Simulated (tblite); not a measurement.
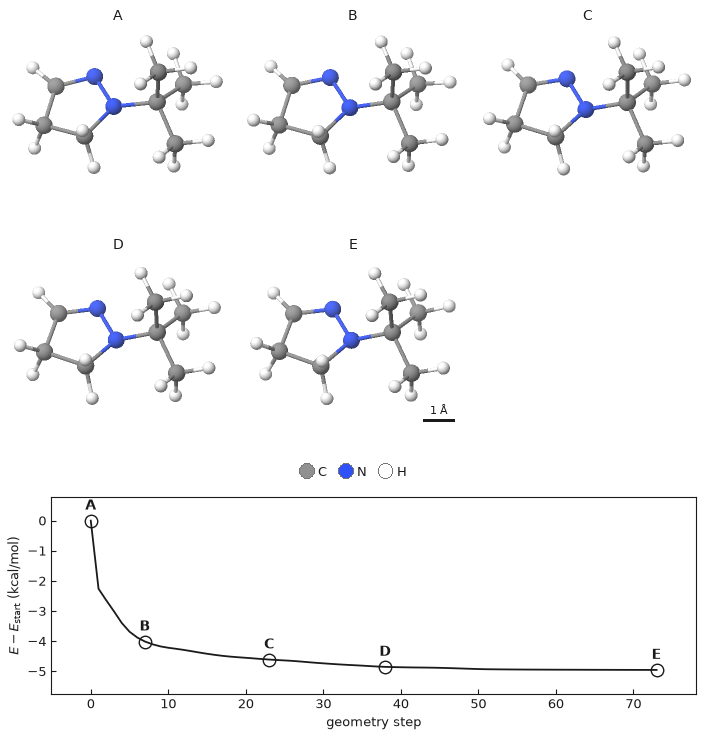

Frames of a relaxation of C₇H₁₄N₂, marked on the history of the run. The picture is a ball-and-stick view, seen at a tilt.

The calculation used tblite, GFN2-xTB geometry optimisation, gas phase. 

Describe the path.

The energy falls by 4.95 kcal/mol in 73 geometry steps. The atom that moves furthest after the best rigid fit is an H atom (0.25 Å). By element the largest moves are H 0.25 Å, N 0.22 Å, C 0.13 Å. Among the contacts that change: C–H 1.105 → 1.072 Å, C–N 1.484 → 1.454 Å, C–H 1.111 → 1.087 Å, C–N 1.291 → 1.270 Å. Among the angles between lasting bonds that change: C–N–N 121.7° → 117.4°, N–N–C 107.0° → 111.0°, C–C–H 121.2° → 124.9°. From step 0 to 7: an H atom moves most (0.11 Å), energy −4.01 kcal/mol. From step 7 to 23: H atoms move most (0.09 Å), energy −0.60 kcal/mol. From step 23 to 38: an H atom moves most (0.11 Å), energy −0.24 kcal/mol. From step 38 to 73: H atoms move most (0.11 Å), energy −0.10 kcal/mol.

| step | E − E(0), kcal/mol |
| --- | --- |
| 0 | 0.00 |
| 1 | -2.26 |
| 2 | -2.64 |
| 3 | -3.01 |
| 4 | -3.40 |
| 5 | -3.69 |
| 6 | -3.88 |
| 7 | -4.01 |
| 8 | -4.10 |
| 9 | -4.17 |
| 10 | -4.22 |
| 13 | -4.33 |
| 17 | -4.49 |
| 20 | -4.55 |
| 23 | -4.61 |
| 27 | -4.67 |
| 30 | -4.73 |
| 33 | -4.78 |
| 37 | -4.84 |
| 40 | -4.86 |
| 43 | -4.87 |
| 46 | -4.89 |
| 50 | -4.92 |
| 53 | -4.93 |
| 56 | -4.94 |
| 60 | -4.94 |
| 63 | -4.95 |
| 66 | -4.95 |
| 70 | -4.95 |
| 73 | -4.95 |
